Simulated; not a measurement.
# Ga3Ir: a trial structure relaxed, part 2 of 3

Where does this trial cell of Ga3Ir go when cell and atoms are let free?

DFT PBE, scalar-relativistic, plane waves, PAW. Earlier steps stand in the parts before.

### 5 Full relaxation

The end of the coarse run is made exact in the group found at a tolerance of 0.06 Å and reduced to its primitive cell.

The input, input.yaml:

```yaml
crystal:
  lattice:
    - [7.0766669886, 0.0, 0.0]
    - [0.0, 7.0766669886, 0.0]
    - [0.0, 0.0, 7.0766669886]
  atoms:
    - { symbol: Ga, position: [0.8330544724, 0.5, 0.5] }
    - { symbol: Ga, position: [0.1669455276, 0.5, 0.5] }
    - { symbol: Ga, position: [0.5, 0.8330544724, 0.5] }
    - { symbol: Ga, position: [0.5, 0.1669455276, 0.5] }
    - { symbol: Ga, position: [0.5, 0.5, 0.8330544724] }
    - { symbol: Ga, position: [0.5, 0.5, 0.1669455276] }
    - { symbol: Ir, position: [0.5, 0.5, 0.5] }
    - { symbol: Ir, position: [0.0, 0.0, 0.0], spin: 2.5 }
basis:
  ecutwfc: 420
kpoints:
  mp_grid: { grid: [6, 6, 6] }
hamiltonian:
  xc: pbe
scf:
  occupations: { method: gaussian, width: 0.1 }
output:
  forces: true
  stress: true
  eigenvalues: true
  populations: true
  write_density: true
  write_potential: true
  elf: true
  volumetric_format: npy
magnetization:
  spin_polarized: true
relax:
  adjacent_minimum: "off"
  f_tol: 0.01
  max_steps: 80
  cell: { stress_tol: 0.05 }
```

Run with:

```
$ dft run input.yaml --threads 1 --pin off --max-ram 2560MiB --backend cpu --events-out ev --progress --plain --runs-dir out
```

Log:

```text
Warning: RAYON_NUM_THREADS=1 ignored (pool sized by the plan → 1); use --threads N
Engine: dft, x86_64-unknown-linux-gnu
Pseudopotentials: kind: paw
Pseudopotential: Ga, paw, valence charge 13, recommended cutoff 420 eV (normal), Ga.paw
Pseudopotential: Ir, paw, valence charge 17, recommended cutoff 420 eV (normal), Ir.paw
Functional definition: PBE
  parameter kappa = 0.804
  parameter beta = 0.06672455060314922
  exchange = pbe_x(kappa = kappa, mu = beta*pi^2/3)
  correlation = pbe_c(beta = beta)
Crystal: 8 atoms, lattice volume = 354.394 Å³
Basis set: ecut = 420 eV, 6931 PW (Γ), exchange–correlation on 96×96×96 points (8 copies of the dense FFT grid, shifted against one another)
Bands: 69, of which v1, the nominal top of the filled ones, is band 56 counted from 1 (55 counted from 0)
Symmetry: 48 space group operations
Space group: Pm-3m (ITA 221), of the structure as read, at distance tolerance 7.1e-5 Å
Magnetic group: BNS 221.92 (UNI 1594), of the structure as read, at distance tolerance 7.1e-5 Å
k-points: 20 of 216
Non-local potential: Ga, projectors of the file, l = 0: 2, l = 1: 2, l = 2: 3, l = 3: 1
Non-local potential: Ir, projectors of the file, l = 0: 3, l = 1: 2, l = 2: 2, l = 3: 1
PAW form: soft (Blöchl's): semilocal exchange-correlation on the pseudo side does not see the compensation charge
PAW one-centre angular grid: Ga, 590 points (default); XC on 64 Gauss nodes
PAW one-centre angular grid: Ir, 590 points (default); XC on 64 Gauss nodes
Starting moments: Σ|m| = 2.5 μB on 1 of 8 sites
Initial wavefunctions: pseudopotential atomic-orbital guess
Functional: x = pbe(κ = 0.804, μ = 0.2195149727645171), c = pbe(β = 0.06672455060314922)
SCF iter   1: F=—  HF=-46561.089363 eV  |F-HF|=—  |Δ(HF+E_count)|=         —  Δρ=2.07e-2 (↑1.77e-2 ↓2.07e-2)  dr2=1.46e1  dr2_m=4.71e-2  M=1.891 μB ∫|m|=2.295 μB  β_m=0.30  ethr=3.10e-3  ⟨swp⟩=6.1  Hψ=9651  notcnv=0
Mixer restart at iter 1: flushing history
preconditioner: auto → none  [metal: Δε(μ)=0.002 eV  Ē_g=12.868 eV  σ=0.100 eV  W_gap=0.01  n_scr=80 (ndim 8)  ℏωp=19.3 eV  f_vac=0.333  D(μ)=22.78/eV (n_scr^D=250)  sad-step TF]
SCF iter   2: F=—  HF=-46559.910258 eV  |F-HF|=—  |Δ(HF+E_count)|=    1.18e0  Δρ=1.47e-2 (↑1.17e-2 ↓1.47e-2)  dr2=6.26e0  dr2_m=4.78e-2  M=1.796 μB ∫|m|=2.327 μB  β_m=0.52  ethr=3.10e-3  ⟨swp⟩=2.6  Hψ=4047  notcnv=0  defer=192
SCF iter   3: F=—  HF=-46559.143156 eV  |F-HF|=—  |Δ(HF+E_count)|=   7.67e-1  Δρ=1.58e-2 (↑8.45e-3 ↓1.58e-2)  dr2=6.49e0  dr2_m=9.77e-2  M=2.243 μB ∫|m|=3.007 μB  β_m=0.42  ethr=3.10e-3  ⟨swp⟩=3.0  Hψ=3814  notcnv=0  defer=201
SCF iter   4: F=—  HF=-46559.179583 eV  |F-HF|=—  |Δ(HF+E_count)|=   3.64e-2  Δρ=1.14e-2 (↑5.95e-3 ↓1.14e-2)  dr2=2.59e0  dr2_m=6.60e-2  M=1.375 μB ∫|m|=2.374 μB  β_m=0.34  ethr=3.10e-3  ⟨swp⟩=2.8  Hψ=3977  notcnv=0  defer=152
SCF iter   5: F=—  HF=-46559.074101 eV  |F-HF|=—  |Δ(HF+E_count)|=   1.05e-1  Δρ=7.52e-3 (↑2.10e-3 ↓7.52e-3)  dr2=3.99e-1  dr2_m=4.43e-2  M=1.616 μB ∫|m|=2.536 μB  β_m=0.54  ethr=2.31e-3  ⟨swp⟩=1.9  Hψ=3305  notcnv=0  defer=147
SCF iter   6: F=—  HF=-46559.130543 eV  |F-HF|=—  |Δ(HF+E_count)|=   5.64e-2  Δρ=2.51e-3 (↑1.83e-3 ↓2.51e-3)  dr2=1.07e-1  dr2_m=4.93e-3  M=1.719 μB ∫|m|=2.804 μB  β_m=0.49  ethr=3.56e-4  ⟨swp⟩=2.0  Hψ=3435  notcnv=0  defer=159
SCF iter   7: F=—  HF=-46559.127529 eV  |F-HF|=—  |Δ(HF+E_count)|=         —  Δρ=1.04e-3 (↑4.33e-4 ↓1.04e-3)  dr2=2.45e-2  dr2_m=8.08e-4  M=1.741 μB ∫|m|=2.845 μB  β_m=0.49  ethr=9.59e-5  ⟨swp⟩=2.1  Hψ=3653  notcnv=0  defer=146
Mixer restart at iter 7: flushing history
SCF iter   8: F=—  HF=-46559.130506 eV  |F-HF|=—  |Δ(HF+E_count)|=   2.98e-3  Δρ=1.86e-3 (↑8.86e-4 ↓1.86e-3)  dr2=9.54e-2  dr2_m=9.47e-4  M=1.653 μB ∫|m|=2.724 μB  β_m=0.34  ethr=2.19e-5  ⟨swp⟩=2.0  Hψ=4099  notcnv=1  defer=148  recentre
SCF iter   9: F=—  HF=-46559.125884 eV  |F-HF|=—  |Δ(HF+E_count)|=   4.62e-3  Δρ=4.83e-4 (↑2.17e-4 ↓4.83e-4)  dr2=4.03e-3  dr2_m=1.94e-4  M=1.721 μB ∫|m|=2.825 μB  β_m=0.31  ethr=2.19e-5  ⟨swp⟩=2.0  Hψ=3590  notcnv=0  defer=142
SCF iter  10: F=—  HF=-46559.125715 eV  |F-HF|=—  |Δ(HF+E_count)|=   1.69e-4  Δρ=2.20e-4 (↑2.20e-4 ↓1.28e-4)  dr2=5.74e-4  dr2_m=4.48e-5  M=1.701 μB ∫|m|=2.816 μB  β_m=0.27  ethr=3.60e-6  ⟨swp⟩=2.0  Hψ=3172  notcnv=0  defer=142
SCF iter  11: F=—  HF=-46559.125694 eV  |F-HF|=—  |Δ(HF+E_count)|=   2.15e-5  Δρ=1.02e-4 (↑1.02e-4 ↓7.57e-5)  dr2=1.91e-5  dr2_m=1.97e-5  M=1.695 μB ∫|m|=2.823 μB  β_m=0.46  ethr=5.13e-7  ⟨swp⟩=2.0  Hψ=3179  notcnv=0  defer=142
SCF iter  12: F=—  HF=-46559.125734 eV  |F-HF|=—  |Δ(HF+E_count)|=   4.07e-5  Δρ=4.43e-5 (↑4.09e-5 ↓4.43e-5)  dr2=8.22e-7  dr2_m=5.62e-6  M=1.682 μB ∫|m|=2.838 μB  β_m=0.54  ethr=1.71e-8  ⟨swp⟩=2.2  Hψ=4747  notcnv=0  defer=142
SCF iter  13: F=—  HF=-46559.125760 eV  |F-HF|=—  |Δ(HF+E_count)|=   2.59e-5  Δρ=2.74e-5 (↑2.74e-5 ↓2.60e-5)  dr2=3.40e-7  dr2_m=2.13e-6  M=1.671 μB ∫|m|=2.849 μB  β_m=0.69  ethr=7.34e-10  ⟨swp⟩=3.0  Hψ=5645  notcnv=0  defer=142
SCF iter  14: F=—  HF=-46559.125776 eV  |F-HF|=—  |Δ(HF+E_count)|=   1.62e-5  Δρ=1.73e-5 (↑1.73e-5 ↓1.13e-5)  dr2=8.81e-7  dr2_m=5.19e-7  M=1.659 μB ∫|m|=2.862 μB  β_m=0.67  ethr=3.03e-10  ⟨swp⟩=3.0  Hψ=5769  notcnv=0  defer=142
SCF iter  15: F=—  HF=-46559.125780 eV  |F-HF|=—  |Δ(HF+E_count)|=   3.51e-6  Δρ=8.90e-6 (↑6.06e-6 ↓8.90e-6)  dr2=2.64e-7  dr2_m=1.34e-7  M=1.651 μB ∫|m|=2.869 μB  β_m=0.79  ethr=3.03e-10  ⟨swp⟩=3.0  Hψ=5563  notcnv=0  defer=142
SCF iter  16: F=—  HF=-46559.125780 eV  |F-HF|=—  |Δ(HF+E_count)|=   5.25e-7  Δρ=2.89e-6 (↑1.77e-6 ↓2.89e-6)  dr2=1.70e-8  dr2_m=1.23e-8  M=1.649 μB ∫|m|=2.872 μB  β_m=0.84  ethr=2.36e-10  ⟨swp⟩=2.0  Hψ=4832  notcnv=0  defer=142
SCF iter  17: F=—  HF=-46559.125781 eV  |F-HF|=—  |Δ(HF+E_count)|=   5.98e-8  Δρ=2.81e-6 (↑1.00e-6 ↓2.81e-6)  dr2=1.34e-7  dr2_m=3.56e-9  M=1.648 μB ∫|m|=2.873 μB  β_m=0.84  ethr=1.52e-11  ⟨swp⟩=3.0  Hψ=5210  notcnv=0  defer=142
SCF iter  18: F=—  HF=-46559.125781 eV  |F-HF|=—  |Δ(HF+E_count)|=   4.15e-9  Δρ=2.07e-6 (↑8.06e-7 ↓2.07e-6)  dr2=1.02e-7  dr2_m=1.78e-9  M=1.648 μB ∫|m|=2.873 μB  β_m=0.57  ethr=1.52e-11  ⟨swp⟩=2.0  Hψ=4979  notcnv=0  defer=142
SCF iter  19: F=-46559.125780 eV  HF=-46559.125780 eV  |F-HF|=1.46e-11  |Δ(HF+E_count)|=   7.01e-9  Δρ=1.28e-7 (↑1.28e-7 ↓9.16e-8)  dr2=5.42e-11  dr2_m=2.55e-11  M=1.648 μB ∫|m|=2.873 μB  ethr=1.52e-11  ⟨swp⟩=12.7  Hψ=14888  notcnv=0
SCF 1 converged in 19 iterations: F = -46559.125780 eV  dr2 = 5.42e-11
relax step   1: F+E_penalty+E_count = -46559.12578050 eV  Δ(F+E_penalty+E_count) = +0.000e0 eV  max|allowed force component| = 1.305e-2 eV/Å  Δτ_max = 0.0000 Å  P = +0.448 GPa  Ω = 354.394 Å³  (19 SCF iters, accepted)
[... 18 lines left out ...]
relax step   2: F+E_penalty+E_count = -46559.13216705 eV  Δ(F+E_penalty+E_count) = -6.387e-3 eV  max|allowed force component| = 5.312e-2 eV/Å  Δτ_max = 0.0003 Å  P = +0.172 GPa  Ω = 357.932 Å³  energy of the carried Pulay correction = -4.949e-4 eV  (9 SCF iters, dr2 threshold 5.02e-7 eV, accepted)
[... 17 lines left out ...]
relax step   3: F+E_penalty+E_count = -46559.13212793 eV  Δ(F+E_penalty+E_count) = +3.912e-5 eV  max|allowed force component| = 1.270e-1 eV/Å  Δτ_max = 0.0068 Å  P = +0.023 GPa  Ω = 361.201 Å³  energy of the carried Pulay correction = -9.479e-4 eV  (10 SCF iters, dr2 threshold 1.76e-7 eV, accepted)
[... 11 lines left out ...]
relax step   4: F+E_penalty+E_count = -46559.13367097 eV  Δ(F+E_penalty+E_count) = -1.543e-3 eV  max|allowed force component| = 4.286e-3 eV/Å  Δτ_max = 0.0041 Å  P = -0.012 GPa  Ω = 360.881 Å³  energy of the carried Pulay correction = -9.038e-4 eV  (7 SCF iters, dr2 threshold 8.00e-7 eV, accepted)
[... 24 lines left out ...]
relax step   5: F+E_penalty+E_count = -46559.13452568 eV  Δ(F+E_penalty+E_count) = -8.547e-4 eV  max|allowed force component| = 4.286e-3 eV/Å  Δτ_max = 0.0000 Å  P = -0.014 GPa  Ω = 360.881 Å³  stress off target by 1.39e-2 GPa  SCF on the basis re-selected at this cell (its energy is not comparable with the rows above)  (19 SCF iters)
basis re-selected at this cell: Δ(F+E_penalty+E_count) = -8.547e-4 eV, ΔP = -0.001 GPa vs the last step (what re-selecting the basis moved, of the pressure what is left beyond the Pulay correction that the steps carried, after the strain that the cell walked since its last selection, with what the two solves' SCF thresholds leave and, on support functions, any second-order correction that the steps lacked; it is no measure of the basis error at this ecutwfc). This SCF's stress stands 1.39e-2 GPa from its target on what of the cell is left free (relax.cell.stress_tol is 5.00e-2 GPa) and its largest allowed force component is 4.29e-3 eV/Å (relax.f_tol is 1.00e-2 eV/Å): within both
SCF converged after 19 iterations
Magnetization: 1.6578 μB (56.8289 up, 55.1711 down)
Absolute magnetization: 2.8824 μB (∫|ρ↑−ρ↓|, with the PAW one-centre terms)
Spin contamination: 0.4997 ħ² per cell (⟨S²⟩ above its minimum at these occupations)
Per-site moments (μB) at R_I (Å): [(-0.015109449527170133, 0.9768624742750931), (-0.015109449527170122, 0.9768624742750933), (-0.015109449527169675, 0.9768624742750931), (-0.015109449527169931, 0.9768624742750933), (-0.015109449527170311, 0.9768624742750931), (-0.015109449527170351, 0.9768624742750933), (-0.05347369161613514, 0.9768624742750931), (2.2563599804162036, 2.1340354184482915)]
Free energy (F): -46559.134526 eV
Harris-Foulkes:  -46559.134526 eV  (|F-HF|=7.28e-12)
Internal energy: -46559.092660 eV  (E = F + TS)
E sigma→0 (E₀):  -46559.113593 eV
Entropy (-TS):   -0.041866 eV (-5.233 meV/atom)
Fermi energy:    2.971881 eV
--- Per-component energies (eV) ---
  E_band       = -1706.314517
  E_kinetic    = 1923.638804
  E_local      = -24584.680392  (includes V_loc(G=0)·N_el)
  E_nonlocal   = 2684.014181
  E_hartree    = 11050.691599
  E_xc         = -939.035221
  E_vxc        = -930.273752  (∫ρ·V_xc dr)
  E_paw        = -30362.076796  (= ΣΔE_a)
  E_vpaw       = -2900.395919  (= ΣTr[D̂ρ^β])
  E_aug_tail   = -0.000598  (compensation charges beyond the density's cutoff)
  E_ewald      = -6331.644237
  E_smearing   = -0.041866  (= −TS)
  E_closure    = -0.000000  (closes the sum)
  Σ components = -46559.134526   (vs F -46559.134526, Δ=0.00e0)
--- Forces (eV/Å), atoms counted from 1 ---
  atom   1  Ga    -0.00428562    -0.00000000    -0.00000000
  atom   2  Ga     0.00428562     0.00000000     0.00000000
  atom   3  Ga     0.00000000    -0.00428562    -0.00000000
  atom   4  Ga    -0.00000000     0.00428562     0.00000000
  atom   5  Ga     0.00000000     0.00000000    -0.00428562
  atom   6  Ga    -0.00000000    -0.00000000     0.00428562
  atom   7  Ir    -0.00000000     0.00000000     0.00000000
  atom   8  Ir    -0.00000000    -0.00000000     0.00000000
  max |Σ_I F_I| component: 6.94e-18 eV/Å
--- Stress (GPa, compression-positive) ---
       -0.013914       0.000000       0.000000
        0.000000      -0.013914       0.000000
        0.000000       0.000000      -0.013914
  P = ⅓ Tr σ = -0.0139 GPa (-0.139 kbar)
--- Band table (eV; the first three rows and the last of 40) ---
  k-point 0 ↑: bands = ["-89.9491", "-88.2859", "-46.9071", "-46.9071", "-46.9071", "-45.3064", "-45.3064", "-45.3064", "-13.1877", "-13.1655", "-13.1655", "-12.9302", "-12.9302", "-12.9302", "-12.9198", "-12.9198", "-12.9198", "-12.9165", "-12.9165", "-12.9020", "-12.9020", "-12.9020", "-12.8845", "-12.8774", "-12.8599", "-12.8599", "-12.8599", "-12.8585", "-12.8585", "-12.7485", "-12.7485", "-12.7485", "-12.6475", "-12.6475", "-12.6475", "-12.5902", "-12.5902", "-12.5902", "-6.3246", "-4.4682", "-4.4682", "-2.1743", "-2.1743", "-2.1743", "-1.3904", "-1.2549", "-1.2549", "-0.9755", "-0.9755", "-0.9755", "1.2040", "1.2040", "1.6137", "1.8577", "1.8577", "1.8577", "3.2616", "3.2616", "3.2616", "3.3974", "3.3974", "3.3974", "5.0029", "5.0029", "5.0029", "6.9601", "6.9601", "6.9601", "7.1965"]
[... 3 lines left out ...]
--- Relaxed structure (4 steps of the walk, 4 accepted, 1 SCFs on fresh bases) ---
  F+E_penalty+E_count = -46559.13452568 eV   max|allowed force component| = 4.286e-3 eV/Å   (the final SCF, on the basis selected at the relaxed cell)
  cell:  # Å, volume = 360.8812 Å³
    - [7.119586505011681, 3.3703774026776623e-34, -1.1234591342258877e-34]
    - [1.2037062152420224e-34, 7.119586505011681, -3.209883240645393e-35]
    - [-1.9259299443872356e-34, -3.209883240645393e-35, 7.119586505011681]
  atoms:
    - { symbol: Ga, position: [0.8326248583567452, 0.5, 0.5] }
    - { symbol: Ga, position: [0.16737514164325484, 0.5, 0.5] }
    - { symbol: Ga, position: [0.5, 0.8326248583567452, 0.5] }
    - { symbol: Ga, position: [0.5, 0.16737514164325484, 0.5] }
    - { symbol: Ga, position: [0.5, 0.5, 0.8326248583567452] }
    - { symbol: Ga, position: [0.5, 0.5, 0.16737514164325484] }
    - { symbol: Ir, position: [0.5, 0.5, 0.5] }
    - { symbol: Ir, position: [1.0724561745839558e-19, 2.7768954520477576e-20, -2.8726504676356102e-21] }
--- Löwdin populations: 8 sites ---
  site symbol       q [e]    m [muB]
     0     Ga     12.9636    -0.0964
     1     Ga     12.9636    -0.0964
     2     Ga     12.9636    -0.0964
     3     Ga     12.9636    -0.0964
     4     Ga     12.9636    -0.0964
     5     Ga     12.9636    -0.0964
     6     Ir     16.6300    -0.0591
     7     Ir     17.2613     2.3043
  spilling = 0.002919 (of n_electrons = 112.000000)
```

Wall time 5.7 min (1 thread of AMD EPYC 7R43 (Zen 3), shared host); peak memory 1.1 GiB.

Step by step:

| step | E - E(step 1) (eV/cell) | largest force component (eV/Å) | pressure (GPa) | volume (Å³) |
| --- | --- | --- | --- | --- |
| 1 | 0.0000 | 0.0131 | 0.45 | 354.39 |
| 2 | -0.0064 | 0.0531 | 0.17 | 357.93 |
| 3 | -0.0063 | 0.1270 | 0.02 | 361.20 |
| 4 | -0.0079 | 0.0043 | -0.01 | 360.88 |
| 5 | -0.0087 | 0.0043 | -0.01 | 360.88 |

Step 1 is the start. Step 5 repeats the geometry before it on a plane-wave basis chosen anew for that cell, so its energy need not be comparable with the rows above.

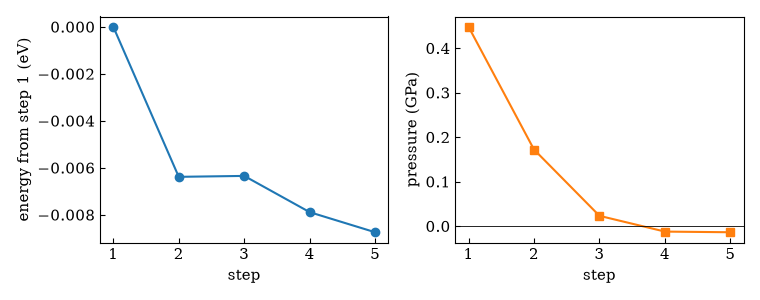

Energy and pressure along the relaxation.

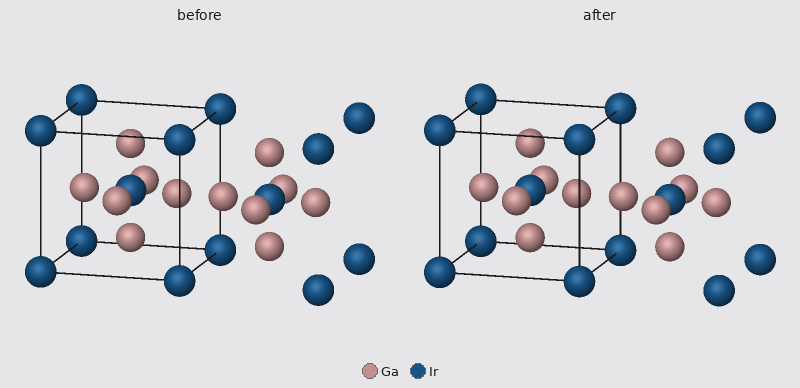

The structure before (left) and after (right) the relaxation, drawn at the same scale. The change is too small to see at this scale.

|  | before | after | change |
| --- | --- | --- | --- |
| a (Å) | 7.077 | 7.120 | +0.6 % |
| b (Å) | 7.077 | 7.120 | +0.6 % |
| c (Å) | 7.077 | 7.120 | +0.6 % |
| volume (Å³/atom) | 44.30 | 45.11 | +1.8 % |
| shortest distance (Å) | 2.357 | 2.368 | +0.5 % |
| space group (0.01 Å) | Pm-3m | Pm-3m | same |

The run keeps the 48 symmetry operations of the start, so it could not have lowered the symmetry.

Site by site:

| atom | moment in the atom's sphere (μB) | Löwdin electrons |
| --- | --- | --- |
| Ga1 | -0.02 | 12.96 |
| Ga2 | -0.02 | 12.96 |
| Ga3 | -0.02 | 12.96 |
| Ga4 | -0.02 | 12.96 |
| Ga5 | -0.02 | 12.96 |
| Ga6 | -0.02 | 12.96 |
| Ir7 | -0.05 | 16.63 |
| Ir8 | 2.26 | 17.26 |

The Löwdin counts miss 0.33 of the 112 electrons, which the atomic orbitals do not span, so they are no charges.

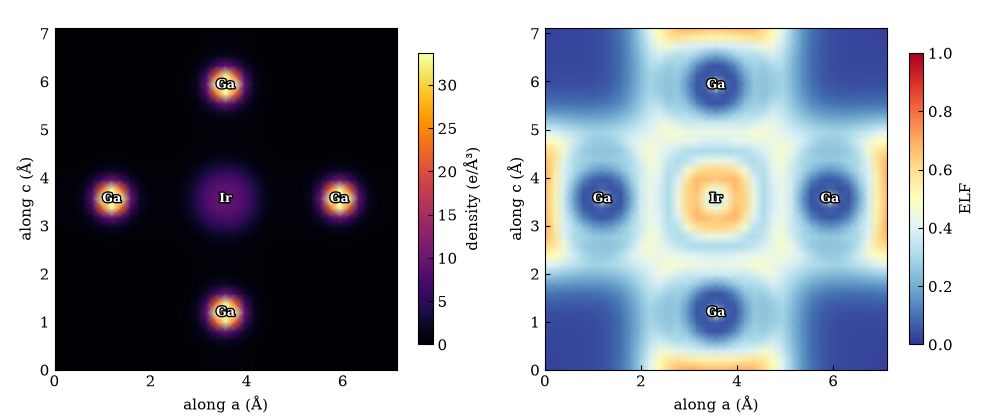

Density (left) and ELF (right) in a lattice plane of the grid's cell (edges 7.12 and 7.12 Å, at 0.500 of the third edge), which holds Ga and Ir. Only atoms in the plane are labelled; the density scale stops at 33.69 e/Å³. Both are smooth fields of the valence electrons: close to the nuclei they are not physical.

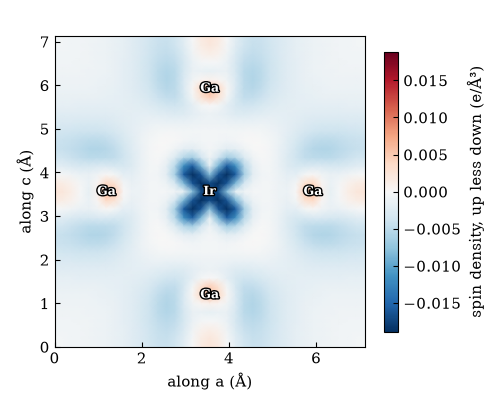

Spin density in a lattice plane of the grid's cell (edges 7.12 and 7.12 Å, at 0.500 of the third edge), which holds Ga and Ir.

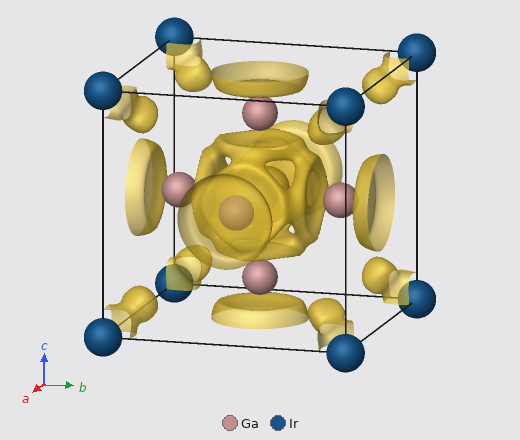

Surface of ELF = 0.41, drawn in one cell.

Outside the cores ELF peaks at 0.70 between the atoms, 1.3 Å from Ga; 0.47 beside Ga, off the lines to its neighbours, 1.4 Å from Ga.

(Part 2 of 3 ends here.)
